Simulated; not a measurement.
# Molecular dynamics of GePH₅Cl₂O₂ (part 1 of 4)

System: GePH₅Cl₂O₂.
Method: RKS PBE/def2-SVP.

It belongs to a series of runs on one base structure; here: dynamics from the highest image of the converged band.

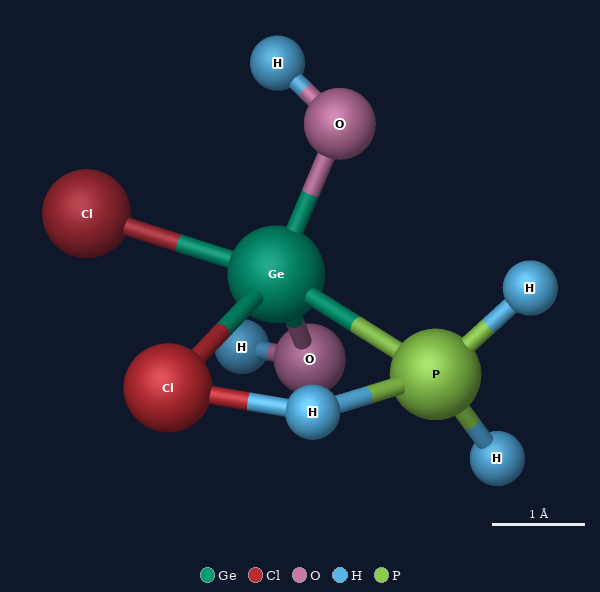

The structure as given in the input (ball-and-stick view, seen at a tilt). Sticks mark near contacts. Bond lengths as drawn: Cl–Ge 2.24 to 2.64 Å, Cl–H 1.60 Å, Ge–O 1.80 Å, Ge–P 2.41 Å, H–O 0.98 Å and H–P 1.43 to 1.67 Å.

Summary:

- outcome: finished
- mean temperature over the second half: 942 K
- trajectory: 200 steps, 100 fs
- ensemble: nve
- temperature in the input: 300.0 K
- time step: 0.5 fs
- potential energy (last step): −94981.7681 eV
- mean-field energy (last step): −94981.7681 eV
- largest force (length of the vector) (last step): 2.226 eV/Å
- hardware: 4 threads of Arm Neoverse V1, 24 GiB of memory available, shared host
- wall time: 6 min (CPU time 23 min)
- peak memory: 0.28 GiB

So short a trajectory is not equilibrated.

Input:
```yaml
crystal:
  periodic: [false, false, false]
  atoms:
    - { symbol: Ge, position_ang: [0.285827, 0.232439, 0.012869] }
    - { symbol: Cl, position_ang: [-0.244998, 0.0364, 2.594299] }
    - { symbol: O, position_ang: [1.793937, -0.512542, -0.626081] }
    - { symbol: H, position_ang: [1.56804, -1.405419, -0.959985] }
    - { symbol: O, position_ang: [-0.699665, 1.367668, -0.976545] }
    - { symbol: H, position_ang: [-1.434553, 0.856647, -1.37466] }
    - { symbol: Cl, position_ang: [-1.033836, -1.564027, -0.216112] }
    - { symbol: P, position_ang: [1.462752, 2.022235, 1.116586] }
    - { symbol: H, position_ang: [2.856121, 1.865899, 0.845476] }
    - { symbol: H, position_ang: [1.166647, 3.259755, 0.466395] }
    - { symbol: H, position_ang: [0.69423, 1.326544, 2.429359] }
basis:
  gaussian: { orbitals: def2-SVP }
hamiltonian:
  xc: pbe
md:
  timestep: 0.5
  n_steps: 200
  ensemble: nve
  temperature: 300.0
  initial_velocities: maxwell_boltzmann
  seed: 4431
```

Launched with:
```bash
dft run input.yaml --threads 4 --pin off --max-ram 5120MiB --backend cpu --events-out ev --progress --plain --runs-dir out
```

Log:
```
Engine: dft, aarch64-unknown-linux-gnu
Functional definition: PBE
  parameter kappa = 0.804
  parameter beta = 0.06672455060314922
  exchange = pbe_x(kappa = kappa, mu = beta*pi^2/3)
  correlation = pbe_c(beta = beta)
1524 factors; their error is unknown
mean field evaluation 1: about -94969.9422 eV, gradient 8.0e1 eV
mean field evaluation 2: about -94820.3233 eV, gradient 2.3e2 eV
mean field evaluation 4: about -94980.1932 eV, gradient 2.1e1 eV
mean field evaluation 8: about -94981.1872 eV, gradient 3.2e-1 eV
mean field evaluation 16: about -94981.1140 eV, gradient 2.0e-3 eV
mean field -94981.11399209 eV, -3490.4915586979 hartree, gradient 2.5e-5 eV, S^2 0.000000; 0 other end points of the search recorded, 0 dependent functions left out
the calculation of the forces begins
reference -94981.11402781 eV, -3490.4915600107 hartree; 51, 51 occupied and 88, 88 virtual orbitals, 1524 factors
md step     0: t =     0.00 fs  T =   300.0 K  F+E_penalty+E_count = -94981.11399209 eV  E_kin = 0.349002 eV  conserved = -94980.76499009 eV  (31 SCF iters)
these checks for a lower state are left out or cut short: starts, cluster_reference, orbital_swaps, neighbouring_geometries, increment
1524 factors; their error is unknown
mean field -94981.11098121 eV, -3490.4914480501 hartree, gradient 8.7e-5 eV, S^2 0.000000; 0 other end points of the search recorded, 0 dependent functions left out
the calculation of the forces begins
reference -94981.11101693 eV, -3490.4914493627 hartree; 51, 51 occupied and 88, 88 virtual orbitals, 1524 factors
md step     1: t =     0.50 fs  T =   297.4 K  F+E_penalty+E_count = -94981.11098121 eV  E_kin = 0.346029 eV  conserved = -94980.76495229 eV  (28 SCF iters)
[... from here on the SCF iterations and repeated set-up lines of each step are left out, up to the last step ...]
md step     2: t =     1.00 fs  T =   290.3 K  F+E_penalty+E_count = -94981.10253460 eV  E_kin = 0.337709 eV  conserved = -94980.76482554 eV  (28 SCF iters)
md step     3: t =     1.50 fs  T =   280.2 K  F+E_penalty+E_count = -94981.09066669 eV  E_kin = 0.326014 eV  conserved = -94980.76465298 eV  (30 SCF iters)
md step     4: t =     2.00 fs  T =   269.6 K  F+E_penalty+E_count = -94981.07808868 eV  E_kin = 0.313591 eV  conserved = -94980.76449815 eV  (30 SCF iters)
md step     5: t =     2.50 fs  T =   260.3 K  F+E_penalty+E_count = -94981.06722997 eV  E_kin = 0.302816 eV  conserved = -94980.76441354 eV  (29 SCF iters)
md step     6: t =     3.00 fs  T =   253.6 K  F+E_penalty+E_count = -94981.05943039 eV  E_kin = 0.295015 eV  conserved = -94980.76441502 eV  (30 SCF iters)
md step     7: t =     3.50 fs  T =   249.5 K  F+E_penalty+E_count = -94981.05469030 eV  E_kin = 0.290210 eV  conserved = -94980.76448011 eV  (30 SCF iters)
md step     8: t =     4.00 fs  T =   247.1 K  F+E_penalty+E_count = -94981.05201086 eV  E_kin = 0.287444 eV  conserved = -94980.76456681 eV  (30 SCF iters)
md step     9: t =     4.50 fs  T =   245.3 K  F+E_penalty+E_count = -94981.05003146 eV  E_kin = 0.285393 eV  conserved = -94980.76463880 eV  (30 SCF iters)
md step    10: t =     5.00 fs  T =   243.2 K  F+E_penalty+E_count = -94981.04759610 eV  E_kin = 0.282917 eV  conserved = -94980.76467871 eV  (30 SCF iters)
md step    11: t =     5.50 fs  T =   240.1 K  F+E_penalty+E_count = -94981.04404322 eV  E_kin = 0.279357 eV  conserved = -94980.76468586 eV  (30 SCF iters)
md step    12: t =     6.00 fs  T =   236.0 K  F+E_penalty+E_count = -94981.03922054 eV  E_kin = 0.274550 eV  conserved = -94980.76467076 eV  (30 SCF iters)
md step    13: t =     6.50 fs  T =   231.0 K  F+E_penalty+E_count = -94981.03332272 eV  E_kin = 0.268675 eV  conserved = -94980.76464773 eV  (29 SCF iters)
md step    14: t =     7.00 fs  T =   225.2 K  F+E_penalty+E_count = -94981.02667011 eV  E_kin = 0.262042 eV  conserved = -94980.76462851 eV  (30 SCF iters)
md step    15: t =     7.50 fs  T =   219.1 K  F+E_penalty+E_count = -94981.01952615 eV  E_kin = 0.254907 eV  conserved = -94980.76461885 eV  (30 SCF iters)
md step    16: t =     8.00 fs  T =   212.7 K  F+E_penalty+E_count = -94981.01201929 eV  E_kin = 0.247405 eV  conserved = -94980.76461441 eV  (30 SCF iters)
md step    17: t =     8.50 fs  T =   206.0 K  F+E_penalty+E_count = -94981.00421379 eV  E_kin = 0.239613 eV  conserved = -94980.76460119 eV  (30 SCF iters)
md step    18: t =     9.00 fs  T =   199.2 K  F+E_penalty+E_count = -94980.99632152 eV  E_kin = 0.231757 eV  conserved = -94980.76456428 eV  (30 SCF iters)
md step    19: t =     9.50 fs  T =   192.9 K  F+E_penalty+E_count = -94980.98895552 eV  E_kin = 0.224463 eV  conserved = -94980.76449267 eV  (30 SCF iters)
md step    20: t =    10.00 fs  T =   188.2 K  F+E_penalty+E_count = -94980.98327744 eV  E_kin = 0.218883 eV  conserved = -94980.76439445 eV  (32 SCF iters)
md step    21: t =    10.50 fs  T =   186.1 K  F+E_penalty+E_count = -94980.98084581 eV  E_kin = 0.216544 eV  conserved = -94980.76430169 eV  (30 SCF iters)
md step    22: t =    11.00 fs  T =   188.1 K  F+E_penalty+E_count = -94980.98310621 eV  E_kin = 0.218847 eV  conserved = -94980.76425921 eV  (30 SCF iters)
md step    23: t =    11.50 fs  T =   194.6 K  F+E_penalty+E_count = -94980.99070440 eV  E_kin = 0.226405 eV  conserved = -94980.76429919 eV  (30 SCF iters)
md step    24: t =    12.00 fs  T =   205.1 K  F+E_penalty+E_count = -94981.00300471 eV  E_kin = 0.238587 eV  conserved = -94980.76441804 eV  (30 SCF iters)
md step    25: t =    12.50 fs  T =   218.0 K  F+E_penalty+E_count = -94981.01815183 eV  E_kin = 0.253577 eV  conserved = -94980.76457476 eV  (30 SCF iters)
md step    26: t =    13.00 fs  T =   231.2 K  F+E_penalty+E_count = -94981.03369802 eV  E_kin = 0.268985 eV  conserved = -94980.76471318 eV  (30 SCF iters)
md step    27: t =    13.50 fs  T =   243.0 K  F+E_penalty+E_count = -94981.04747416 eV  E_kin = 0.282686 eV  conserved = -94980.76478834 eV  (30 SCF iters)
md step    28: t =    14.00 fs  T =   252.3 K  F+E_penalty+E_count = -94981.05829188 eV  E_kin = 0.293508 eV  conserved = -94980.76478359 eV  (30 SCF iters)
md step    29: t =    14.50 fs  T =   259.2 K  F+E_penalty+E_count = -94981.06622241 eV  E_kin = 0.301514 eV  conserved = -94980.76470873 eV  (30 SCF iters)
md step    30: t =    15.00 fs  T =   264.6 K  F+E_penalty+E_count = -94981.07245078 eV  E_kin = 0.307859 eV  conserved = -94980.76459148 eV  (30 SCF iters)
md step    31: t =    15.50 fs  T =   270.2 K  F+E_penalty+E_count = -94981.07884085 eV  E_kin = 0.314374 eV  conserved = -94980.76446670 eV  (30 SCF iters)
md step    32: t =    16.00 fs  T =   277.7 K  F+E_penalty+E_count = -94981.08737760 eV  E_kin = 0.323009 eV  conserved = -94980.76436839 eV  (29 SCF iters)
md step    33: t =    16.50 fs  T =   288.2 K  F+E_penalty+E_count = -94981.09962380 eV  E_kin = 0.335300 eV  conserved = -94980.76432335 eV  (30 SCF iters)
md step    34: t =    17.00 fs  T =   302.5 K  F+E_penalty+E_count = -94981.11630588 eV  E_kin = 0.351962 eV  conserved = -94980.76434385 eV  (30 SCF iters)
md step    35: t =    17.50 fs  T =   320.4 K  F+E_penalty+E_count = -94981.13713644 eV  E_kin = 0.372715 eV  conserved = -94980.76442138 eV  (30 SCF iters)
md step    36: t =    18.00 fs  T =   340.8 K  F+E_penalty+E_count = -94981.16095207 eV  E_kin = 0.396422 eV  conserved = -94980.76453019 eV  (30 SCF iters)
md step    37: t =    18.50 fs  T =   362.3 K  F+E_penalty+E_count = -94981.18613714 eV  E_kin = 0.421504 eV  conserved = -94980.76463287 eV  (30 SCF iters)
md step    38: t =    19.00 fs  T =   383.8 K  F+E_penalty+E_count = -94981.21119083 eV  E_kin = 0.446491 eV  conserved = -94980.76469975 eV  (30 SCF iters)
md step    39: t =    19.50 fs  T =   404.4 K  F+E_penalty+E_count = -94981.23516552 eV  E_kin = 0.470441 eV  conserved = -94980.76472488 eV  (30 SCF iters)
md step    40: t =    20.00 fs  T =   423.8 K  F+E_penalty+E_count = -94981.25774518 eV  E_kin = 0.493017 eV  conserved = -94980.76472785 eV  (29 SCF iters)
md step    41: t =    20.50 fs  T =   442.0 K  F+E_penalty+E_count = -94981.27894610 eV  E_kin = 0.514209 eV  conserved = -94980.76473745 eV  (29 SCF iters)
md step    42: t =    21.00 fs  T =   459.0 K  F+E_penalty+E_count = -94981.29869359 eV  E_kin = 0.533929 eV  conserved = -94980.76476467 eV  (32 SCF iters)
md step    43: t =    21.50 fs  T =   474.4 K  F+E_penalty+E_count = -94981.31664302 eV  E_kin = 0.551847 eV  conserved = -94980.76479612 eV  (29 SCF iters)
md step    44: t =    22.00 fs  T =   487.9 K  F+E_penalty+E_count = -94981.33238765 eV  E_kin = 0.567584 eV  conserved = -94980.76480347 eV  (29 SCF iters)
md step    45: t =    22.50 fs  T =   499.5 K  F+E_penalty+E_count = -94981.34588430 eV  E_kin = 0.581116 eV  conserved = -94980.76476802 eV  (29 SCF iters)
md step    46: t =    23.00 fs  T =   509.8 K  F+E_penalty+E_count = -94981.35774579 eV  E_kin = 0.593051 eV  conserved = -94980.76469454 eV  (29 SCF iters)
md step    47: t =    23.50 fs  T =   519.7 K  F+E_penalty+E_count = -94981.36917821 eV  E_kin = 0.604569 eV  conserved = -94980.76460941 eV  (28 SCF iters)
md step    48: t =    24.00 fs  T =   530.4 K  F+E_penalty+E_count = -94981.38158758 eV  E_kin = 0.617042 eV  conserved = -94980.76454604 eV  (29 SCF iters)
md step    49: t =    24.50 fs  T =   542.9 K  F+E_penalty+E_count = -94981.39605959 eV  E_kin = 0.631528 eV  conserved = -94980.76453139 eV  (29 SCF iters)
md step    50: t =    25.00 fs  T =   557.3 K  F+E_penalty+E_count = -94981.41292934 eV  E_kin = 0.648351 eV  conserved = -94980.76457815 eV  (29 SCF iters)
md step    51: t =    25.50 fs  T =   573.3 K  F+E_penalty+E_count = -94981.43157753 eV  E_kin = 0.666896 eV  conserved = -94980.76468136 eV  (29 SCF iters)
md step    52: t =    26.00 fs  T =   589.4 K  F+E_penalty+E_count = -94981.45049968 eV  E_kin = 0.685680 eV  conserved = -94980.76481993 eV  (29 SCF iters)
md step    53: t =    26.50 fs  T =   604.0 K  F+E_penalty+E_count = -94981.46762761 eV  E_kin = 0.702666 eV  conserved = -94980.76496172 eV  (29 SCF iters)
md step    54: t =    27.00 fs  T =   615.3 K  F+E_penalty+E_count = -94981.48084002 eV  E_kin = 0.715771 eV  conserved = -94980.76506948 eV  (29 SCF iters)
md step    55: t =    27.50 fs  T =   621.9 K  F+E_penalty+E_count = -94981.48855923 eV  E_kin = 0.723450 eV  conserved = -94980.76510890 eV  (30 SCF iters)
md step    56: t =    28.00 fs  T =   623.4 K  F+E_penalty+E_count = -94981.49027978 eV  E_kin = 0.725217 eV  conserved = -94980.76506298 eV  (30 SCF iters)
md step    57: t =    28.50 fs  T =   620.5 K  F+E_penalty+E_count = -94981.48682114 eV  E_kin = 0.721879 eV  conserved = -94980.76494255 eV  (29 SCF iters)
md step    58: t =    29.00 fs  T =   614.9 K  F+E_penalty+E_count = -94981.48014431 eV  E_kin = 0.715357 eV  conserved = -94980.76478743 eV  (30 SCF iters)
md step    59: t =    29.50 fs  T =   608.7 K  F+E_penalty+E_count = -94981.47273687 eV  E_kin = 0.708089 eV  conserved = -94980.76464815 eV  (29 SCF iters)
md step    60: t =    30.00 fs  T =   603.7 K  F+E_penalty+E_count = -94981.46682817 eV  E_kin = 0.702266 eV  conserved = -94980.76456218 eV  (29 SCF iters)
md step    61: t =    30.50 fs  T =   601.1 K  F+E_penalty+E_count = -94981.46381279 eV  E_kin = 0.699277 eV  conserved = -94980.76453601 eV  (30 SCF iters)
md step    62: t =    31.00 fs  T =   601.4 K  F+E_penalty+E_count = -94981.46413990 eV  E_kin = 0.699590 eV  conserved = -94980.76455014 eV  (30 SCF iters)
md step    63: t =    31.50 fs  T =   604.3 K  F+E_penalty+E_count = -94981.46760673 eV  E_kin = 0.703029 eV  conserved = -94980.76457730 eV  (30 SCF iters)
md step    64: t =    32.00 fs  T =   609.6 K  F+E_penalty+E_count = -94981.47377663 eV  E_kin = 0.709176 eV  conserved = -94980.76460045 eV  (30 SCF iters)
md step    65: t =    32.50 fs  T =   616.9 K  F+E_penalty+E_count = -94981.48225748 eV  E_kin = 0.717641 eV  conserved = -94980.76461673 eV  (30 SCF iters)
md step    66: t =    33.00 fs  T =   625.9 K  F+E_penalty+E_count = -94981.49276437 eV  E_kin = 0.728134 eV  conserved = -94980.76463084 eV  (30 SCF iters)
md step    67: t =    33.50 fs  T =   636.4 K  F+E_penalty+E_count = -94981.50505042 eV  E_kin = 0.740401 eV  conserved = -94980.76464943 eV  (30 SCF iters)
md step    68: t =    34.00 fs  T =   648.3 K  F+E_penalty+E_count = -94981.51881538 eV  E_kin = 0.754142 eV  conserved = -94980.76467362 eV  (30 SCF iters)
md step    69: t =    34.50 fs  T =   661.0 K  F+E_penalty+E_count = -94981.53367467 eV  E_kin = 0.768974 eV  conserved = -94980.76470114 eV  (30 SCF iters)
md step    70: t =    35.00 fs  T =   674.3 K  F+E_penalty+E_count = -94981.54919394 eV  E_kin = 0.784468 eV  conserved = -94980.76472617 eV  (30 SCF iters)
md step    71: t =    35.50 fs  T =   687.9 K  F+E_penalty+E_count = -94981.56498269 eV  E_kin = 0.800242 eV  conserved = -94980.76474025 eV  (30 SCF iters)
md step    72: t =    36.00 fs  T =   701.5 K  F+E_penalty+E_count = -94981.58083231 eV  E_kin = 0.816099 eV  conserved = -94980.76473379 eV  (29 SCF iters)
md step    73: t =    36.50 fs  T =   715.3 K  F+E_penalty+E_count = -94981.59687718 eV  E_kin = 0.832180 eV  conserved = -94980.76469764 eV  (30 SCF iters)
md step    74: t =    37.00 fs  T =   729.9 K  F+E_penalty+E_count = -94981.61373497 eV  E_kin = 0.849106 eV  conserved = -94980.76462915 eV  (30 SCF iters)
md step    75: t =    37.50 fs  T =   746.1 K  F+E_penalty+E_count = -94981.63253385 eV  E_kin = 0.867994 eV  conserved = -94980.76453978 eV  (30 SCF iters)
md step    76: t =    38.00 fs  T =   765.3 K  F+E_penalty+E_count = -94981.65471610 eV  E_kin = 0.890258 eV  conserved = -94980.76445815 eV  (30 SCF iters)
md step    77: t =    38.50 fs  T =   788.4 K  F+E_penalty+E_count = -94981.68157771 eV  E_kin = 0.917154 eV  conserved = -94980.76442330 eV  (30 SCF iters)
md step    78: t =    39.00 fs  T =   815.9 K  F+E_penalty+E_count = -94981.71366243 eV  E_kin = 0.949197 eV  conserved = -94980.76446531 eV  (30 SCF iters)
md step    79: t =    39.50 fs  T =   847.3 K  F+E_penalty+E_count = -94981.75029858 eV  E_kin = 0.985712 eV  conserved = -94980.76458680 eV  (30 SCF iters)
md step    80: t =    40.00 fs  T =   880.9 K  F+E_penalty+E_count = -94981.78956389 eV  E_kin = 1.024806 eV  conserved = -94980.76475767 eV  (30 SCF iters)
md step    81: t =    40.50 fs  T =   914.5 K  F+E_penalty+E_count = -94981.82875028 eV  E_kin = 1.063821 eV  conserved = -94980.76492946 eV  (30 SCF iters)
md step    82: t =    41.00 fs  T =   945.6 K  F+E_penalty+E_count = -94981.86511005 eV  E_kin = 1.100051 eV  conserved = -94980.76505907 eV  (30 SCF iters)
md step    83: t =    41.50 fs  T =   972.5 K  F+E_penalty+E_count = -94981.89653070 eV  E_kin = 1.131406 eV  conserved = -94980.76512497 eV  (30 SCF iters)
md step    84: t =    42.00 fs  T =   994.3 K  F+E_penalty+E_count = -94981.92188824 eV  E_kin = 1.156759 eV  conserved = -94980.76512881 eV  (30 SCF iters)
md step    85: t =    42.50 fs  T =  1010.8 K  F+E_penalty+E_count = -94981.94103892 eV  E_kin = 1.175952 eV  conserved = -94980.76508704 eV  (31 SCF iters)
md step    86: t =    43.00 fs  T =  1022.5 K  F+E_penalty+E_count = -94981.95456602 eV  E_kin = 1.189544 eV  conserved = -94980.76502197 eV  (30 SCF iters)
md step    87: t =    43.50 fs  T =  1030.2 K  F+E_penalty+E_count = -94981.96343054 eV  E_kin = 1.198477 eV  conserved = -94980.76495377 eV  (29 SCF iters)
md step    88: t =    44.00 fs  T =  1034.7 K  F+E_penalty+E_count = -94981.96864183 eV  E_kin = 1.203744 eV  conserved = -94980.76489823 eV  (29 SCF iters)
md step    89: t =    44.50 fs  T =  1036.8 K  F+E_penalty+E_count = -94981.97100394 eV  E_kin = 1.206139 eV  conserved = -94980.76486485 eV  (30 SCF iters)
md step    90: t =    45.00 fs  T =  1036.8 K  F+E_penalty+E_count = -94981.97096974 eV  E_kin = 1.206114 eV  conserved = -94980.76485558 eV  (29 SCF iters)
md step    91: t =    45.50 fs  T =  1034.7 K  F+E_penalty+E_count = -94981.96862582 eV  E_kin = 1.203763 eV  conserved = -94980.76486320 eV  (29 SCF iters)
md step    92: t =    46.00 fs  T =  1030.6 K  F+E_penalty+E_count = -94981.96381960 eV  E_kin = 1.198947 eV  conserved = -94980.76487289 eV  (29 SCF iters)
md step    93: t =    46.50 fs  T =  1024.2 K  F+E_penalty+E_count = -94981.95639369 eV  E_kin = 1.191525 eV  conserved = -94980.76486882 eV  (29 SCF iters)
md step    94: t =    47.00 fs  T =  1015.7 K  F+E_penalty+E_count = -94981.94642049 eV  E_kin = 1.181576 eV  conserved = -94980.76484491 eV  (29 SCF iters)
md step    95: t =    47.50 fs  T =  1005.3 K  F+E_penalty+E_count = -94981.93428327 eV  E_kin = 1.169472 eV  conserved = -94980.76481123 eV  (30 SCF iters)
md step    96: t =    48.00 fs  T =   993.5 K  F+E_penalty+E_count = -94981.92051357 eV  E_kin = 1.155725 eV  conserved = -94980.76478901 eV  (29 SCF iters)
md step    97: t =    48.50 fs  T =   980.5 K  F+E_penalty+E_count = -94981.90547035 eV  E_kin = 1.140677 eV  conserved = -94980.76479347 eV  (29 SCF iters)
md step    98: t =    49.00 fs  T =   966.4 K  F+E_penalty+E_count = -94981.88911580 eV  E_kin = 1.124298 eV  conserved = -94980.76481819 eV  (29 SCF iters)
md step    99: t =    49.50 fs  T =   951.0 K  F+E_penalty+E_count = -94981.87111778 eV  E_kin = 1.106283 eV  conserved = -94980.76483504 eV  (28 SCF iters)
md step   100: t =    50.00 fs  T =   933.9 K  F+E_penalty+E_count = -94981.85127035 eV  E_kin = 1.086457 eV  conserved = -94980.76481335 eV  (29 SCF iters)
md step   101: t =    50.50 fs  T =   915.7 K  F+E_penalty+E_count = -94981.82995895 eV  E_kin = 1.065219 eV  conserved = -94980.76474031 eV  (29 SCF iters)
```
